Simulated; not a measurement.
```
Lu Zr O
1.0
     6.31724    0.00000    0.00000
     0.00000    7.93917    0.00000
     0.00000    0.00000    5.65101
Lu Zr O
8 2 2
Direct
  0.00000 0.83290 0.00000
  0.50000 0.33290 0.00000
  0.00000 0.16710 0.00000
  0.50000 0.66710 0.00000
  0.25000 0.25000 0.50000
  0.75000 0.75000 0.50000
  0.25000 0.75000 0.50000
  0.75000 0.25000 0.50000
  0.00000 0.50000 0.00000
  0.50000 0.00000 0.00000
  0.00000 0.00000 0.50000
  0.50000 0.50000 0.50000
```

Space group Cmmm; a structure generated by program, which may or may not match a known phase.

Computed with DFT PBE, scalar-relativistic, plane waves, PAW.

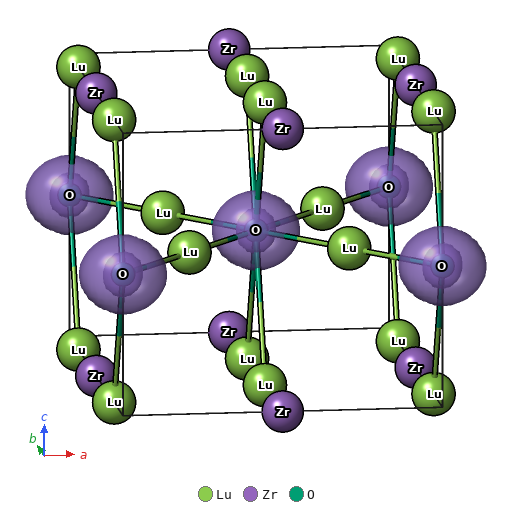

Lu$_{4}$ZrO. Isosurface of the ELF at 0.75 (purple), seen at an oblique angle. Only the valence region is drawn (cores and ρ < 0.01 e/Å³ removed). Sticks mark near contacts.

In a PAW calculation such maps are meaningful between the atoms, not at the nuclei.

Question: Identify the bonds, lone pairs and shells in this picture.

Answer: At this value the surface marks out two regions wrapped around O (the valence shell of each), counted in one cell of 12 atoms. Any copies at cell faces, edges or corners count once.

Values along some short contacts:
Lu–O (2.54 Å): the ELF is about 0.10 at the midpoint; no shared electron pair shows on this line. Lu–Zr (2.64 Å): the ELF is about 0.15 at the midpoint: no shared electron pair shows on this line.

The PBE single point behind this (6 atoms in its input) needed 5.4 min of wall time on one thread of Arm Neoverse V1, with a peak memory of 1.4 GiB. Command: `dft run input.yaml --threads 1 --pin off --max-ram 2560MiB --backend cpu --events-out ev --progress --plain --runs-dir out`. The host was shared, and the program was a development build.
